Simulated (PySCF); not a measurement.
**PaSi (sextet): density, localisation and related maps**

```xyz
2

Pa    0.0000    0.0000   -0.3007
Si    0.0000    0.0000    2.4833
```

All numbers below come from PBE0/ANO-RCC-VDZP, spin-free X2C-1e, Gaussian nucleus, at a bond length of 2.784 Å in PySCF 2.14.0.

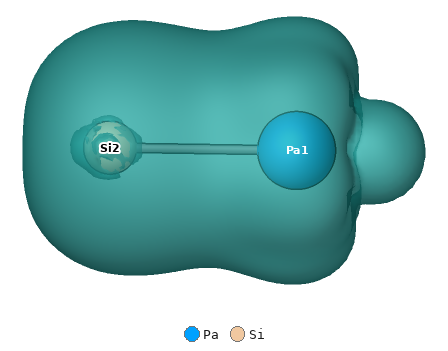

Figure 1. Isosurface of the spin density (α minus β) at +0.02 e/Å³ (teal), seen from one side.

Question: Which atoms carry the spin?

Answer: The unpaired spin (5 electrons) lies mostly on Pa1 (about 3.3) and Si2 (about 1.7), in electrons by Hirshfeld's partition.

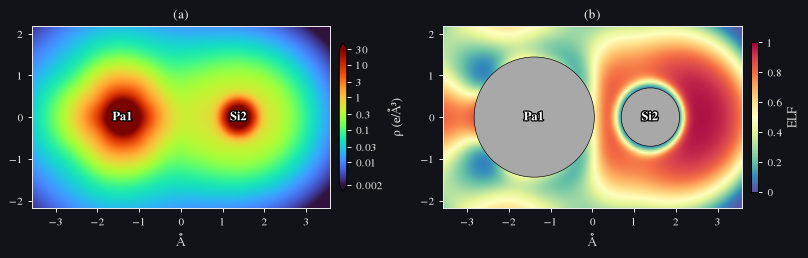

Figure 2. (a) electron density; (b) ELF on a plane that holds the molecular axis. Grey discs cover the atomic cores in the ELF map.

Question: Interpret the plot.

Answer:
- The section cuts through Pa and Si sites.
- Pa–Si (2.78 Å): ρ is about 0.47 e/Å³ halfway; the ELF peaks at about 0.80 in the valence shell of Si, 1.0 Å from its nucleus, and is about 0.55 at the midpoint.

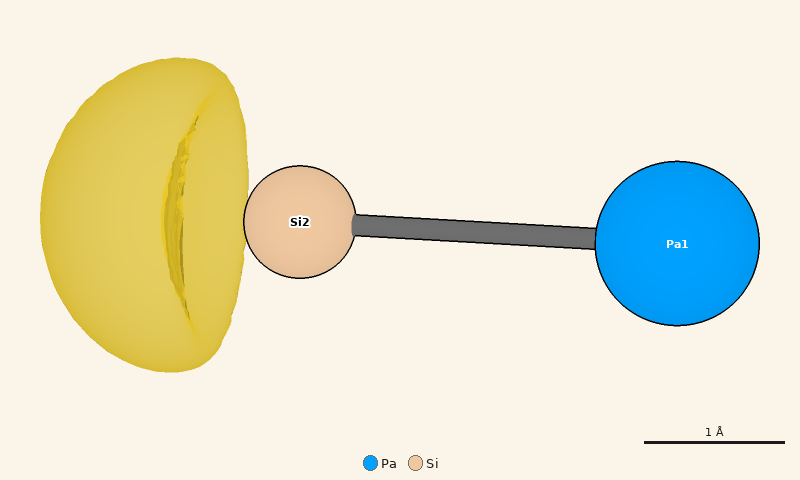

Figure 3. Isosurface of the electron localisation function at 0.9 (yellow), seen from one side. Core shells and regions of very low density are left out.

Question: Describe the localisation domains.

Answer: The ELF exceeds this value in one lobe on Si, pointing away from the bonds (non-bonding electrons).
